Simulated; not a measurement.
```sh
dft run in.yaml --threads 2 --pin off --events-out ev --progress --plain --max-ram 4352MiB
```

```yaml
crystal:
  periodic: [false, false, false]
  atoms:
    - {symbol: C, position_ang: [0.798898, 0.912574, 0.049523]}
    - {symbol: Si, position_ang: [-0.824237, -2.272466, -0.279788]}
    - {symbol: S, position_ang: [-0.129120, -0.415058, -0.053978]}
    - {symbol: H, position_ang: [0.154458, 1.774961, 0.284243]}
basis:
  gaussian: {orbitals: "def2-TZVPPD.json"}
total_charge: -1
hamiltonian: {xc: {name: B3LYP}, dispersion: d4}
```

What structure does this define?

Formula CHSSi(-). All atoms lie on one plane. Coordination, clear cases only: 1 C bent.

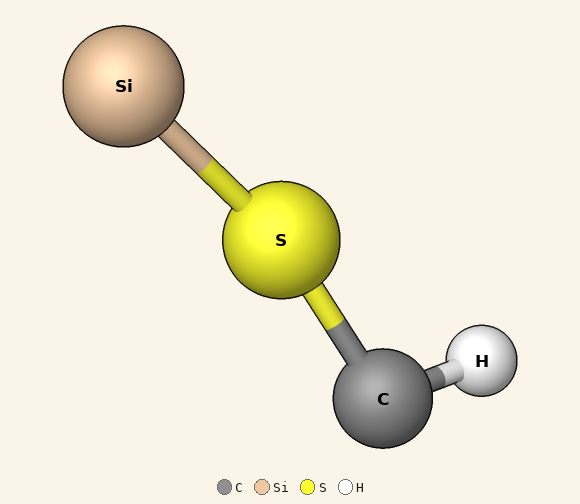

Timing: the B3LYP-D4/def2-TZVPPD run behind this (4 atoms in its input) needed 2.6 s of wall time on 2 threads of Arm Neoverse V1. The host was shared with other jobs. The program was a development build.
